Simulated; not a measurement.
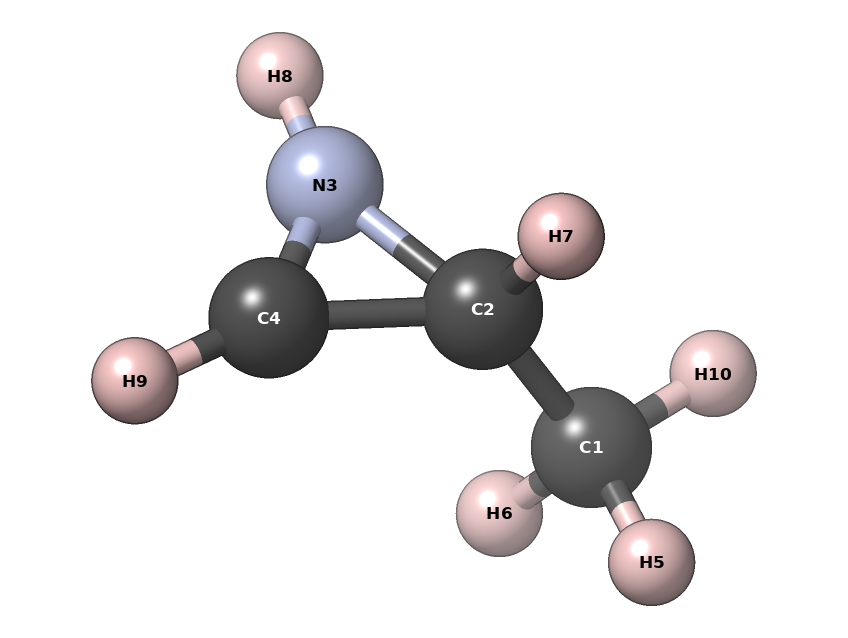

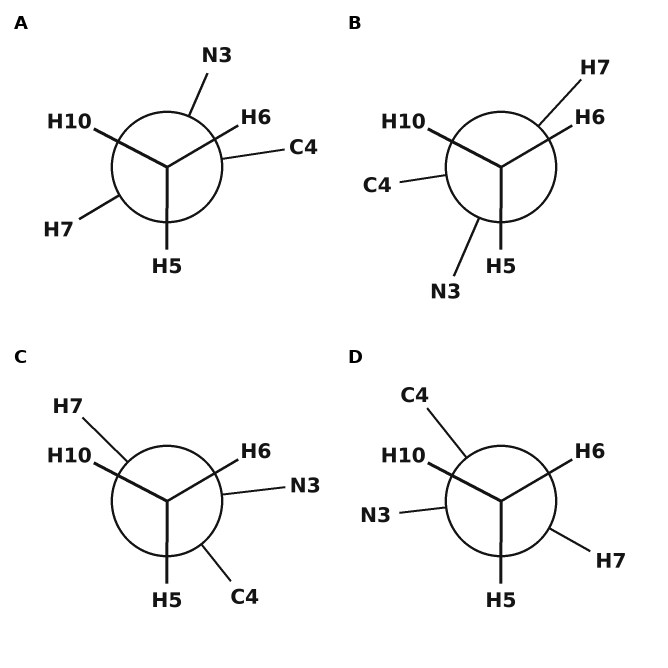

Distant atoms are faded towards the background colour. Bonds that would overlap in a projection are set slightly apart. The species has charge +1 and is a spin singlet. The computed structure is the end point of a PBE0-D4/def2-TZVP optimisation. No frequency run is at hand to confirm it as a minimum.

Which Newman projection shows the view along C1–C2, with C1 in front?

A. The torsion angle H5–C1–C2–N3 is −157°, antiperiplanar (anti).

Time and hardware: the PBE0-D4/def2-TZVP run behind this (10 atoms in its input) needed 18 s of wall time on 2 threads of Arm Neoverse V2. The host was shared with other jobs. The program was a development build.
